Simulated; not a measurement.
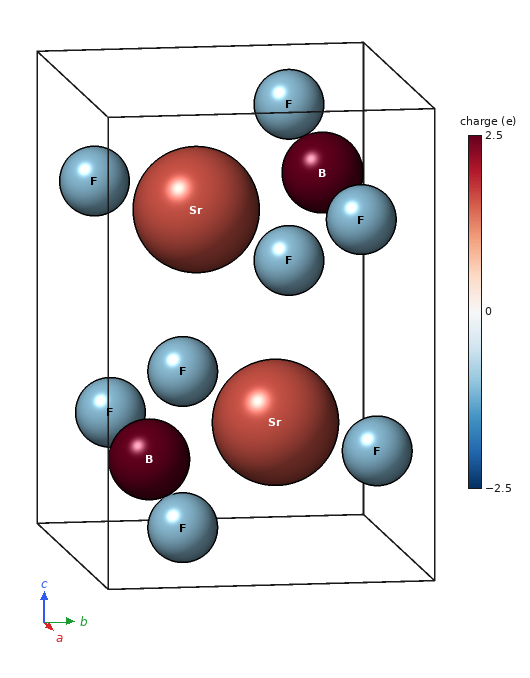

A spheres-only rendering, viewed slightly off an axis. The edges of the simulation cell are marked. The atoms of this SrBF₄ cell are coloured by their Bader charge.

Theory: DFT, PAW plane waves, r2SCAN. Numerical settings: plane waves up to 500 eV, k-grid 7×7×5, Fermi-Dirac smearing of 0.1 eV, no spin polarisation.

Q: What do the colours say about charge transfer?

A: Most positive: B; most negative: F. Charges: about Sr +1.6 e; B +2.5 e; F -1.0 e.

The model is a generated cell, made by putting these elements into a known structure type (the compound may or may not exist in this form); its atoms and cell weren't optimised. The program was used for an electronic-structure calculation on it.

At this level of theory the cell isn't at rest (compressed, at 6 GPa and force components up to 1.5 eV/Å), so its distances can differ from those at equilibrium, the more so the softer the solid.

Timing: the run behind this (12 atoms in its input) took 95 s on one thread (processor not recorded). The program was a development build.
